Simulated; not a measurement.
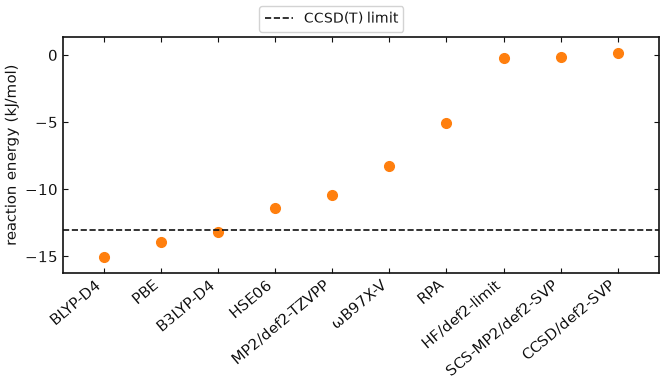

Electronic reaction energy of GeClF₃ ([F][Ge]([F])([F])[Cl]) + HI (I) → GeIF₃ ([F][Ge]([F])([F])[I]) + HCl (Cl) (SMILES in brackets) at several levels (functionals in def2-TZVPP unless a basis is named), isolated molecules at PBE0-D4 triple-zeta geometries, minima by their frequencies, no zero-point or thermal terms. The line is frozen-core CCSD(T) at the basis limit (MP2 extrapolated from triple and quadruple zeta, plus CCSD(T) less MP2 in a smaller set). RPA holds a correlation term that converges slowly with the basis, so part of the distance to the limit is basis error. No dispersion term is added to PBE and HSE06. The distance of MP2/def2-TZVPP, SCS-MP2/def2-SVP and CCSD/def2-SVP to the limit includes basis error. Core potentials past Kr. The limit lies 7.3 kJ/mol from CCSD(T)/def2-TZVPP, so the line itself is uncertain by a part of that.

Q: Which level comes closest to the line (CCSD(T) limit), and which misses most?

A: Closest B3LYP-D4 (−13.2 kJ/mol), against −13.1 kJ/mol; farthest CCSD/def2-SVP (0.1 kJ/mol).

Q: Give the values.

A:
```csv
level,kJ/mol,less CCSD(T) limit
BLYP-D4,−15.1,−2.0
PBE,−14.0,−0.9
B3LYP-D4,−13.2,−0.2
HSE06,−11.4,1.6
MP2/def2-TZVPP,−10.4,2.7
ωB97X-V,−8.3,4.8
RPA,−5.1,8.0
HF/def2-limit,−0.3,12.8
SCS-MP2/def2-SVP,−0.1,12.9
CCSD/def2-SVP,0.1,13.2
CCSD(T) limit,−13.1,0.0
```

Caveats: no scalar relativity up to krypton; outer-core shells are correlated without core-valence functions, which makes the correlated values less sure; spin-orbit coupling is left out, and with I it can shift these values.
